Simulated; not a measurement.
# Electrostatic potential of three layers of Ga₂S₂

Three layers of Ga₂S₂ between vacuum on both sides (PBE-D3(BJ), 18 × 18 k-points in the plane). The curve is the electrostatic potential energy of an electron, averaged over planes parallel to the surface; zero is the valence edge.

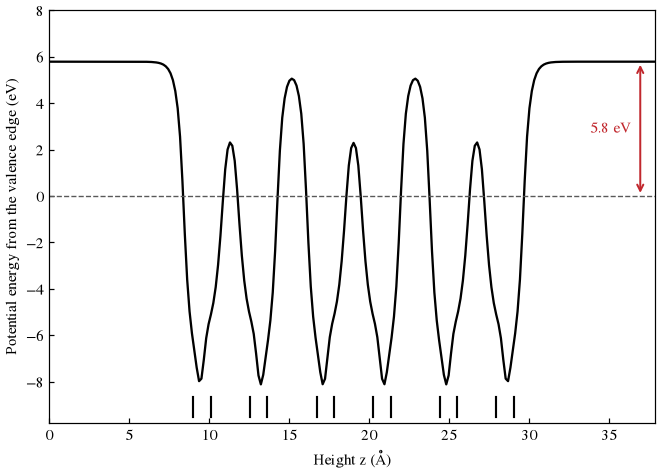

Away from the layers the potential is flat, and its height above the valence edge is the ionisation energy: 5.8 eV on both faces. The ticks at the foot mark the 12 atomic layers, 20.0 Å from the first to the last. Near the atoms the curve depends on how their cores are smoothed; only its flat parts count here. PBE puts the valence edge too high as a rule, so measured ionisation energies tend to be larger. The sheet is a model: the run doesn't tell whether it can be made.

Values given without a source come from calculations.

Measured cost: 1.7 min on 4 threads of Intel Xeon at 2.50GHz (Skylake/Cascade Lake), shared host (SCF, bands and DOS, PBE-D3(BJ), GaS, 12 atoms, k-mesh 18×18×1, cutoff 420 eV).
